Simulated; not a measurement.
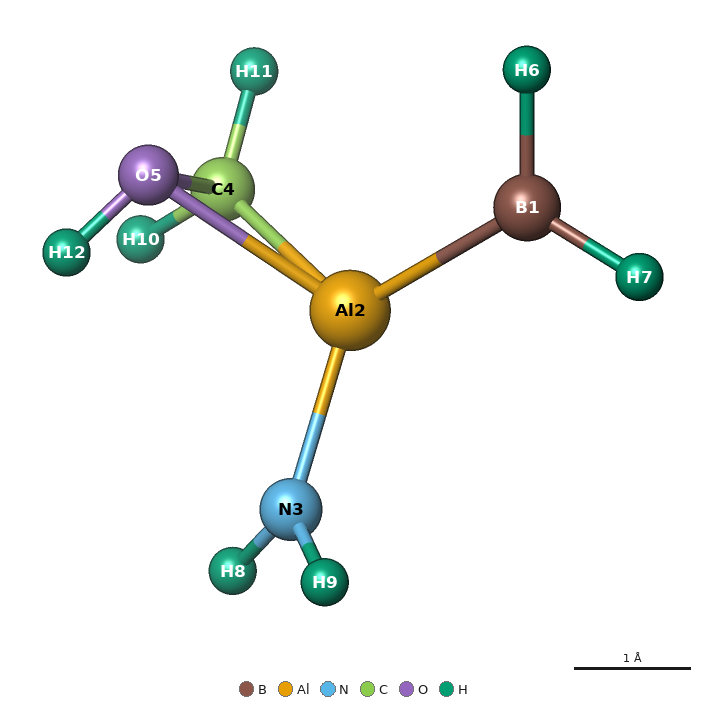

The view is orthographic, and the bar gives the scale. The geometry was computed by an optimisation with PBE-D4/def2-SVP. No frequency run is at hand to confirm it as a minimum.

Give an XYZ file in the frame of the picture: x to the right, y up, z towards the viewer, origin at the mean of the atomic positions.

```xyz
12
CH7AlBNO
B    1.88   0.70   1.15
Al   0.35  -0.20   0.00
N   -0.17  -1.92   0.12
C   -0.76   0.85  -1.25
O   -1.41   0.98   0.11
H    1.88   1.89   1.41
H    2.86   0.10   1.58
H   -0.67  -2.46  -0.59
H    0.12  -2.55   0.87
H   -1.47   0.42  -1.98
H   -0.49   1.88  -1.56
H   -2.12   0.31   0.16
```

The calculation behind this (12 atoms in its input) took 19 s of wall time on 4 threads of Arm Neoverse V1. The host was shared, so the time is rough. The program was a development build.
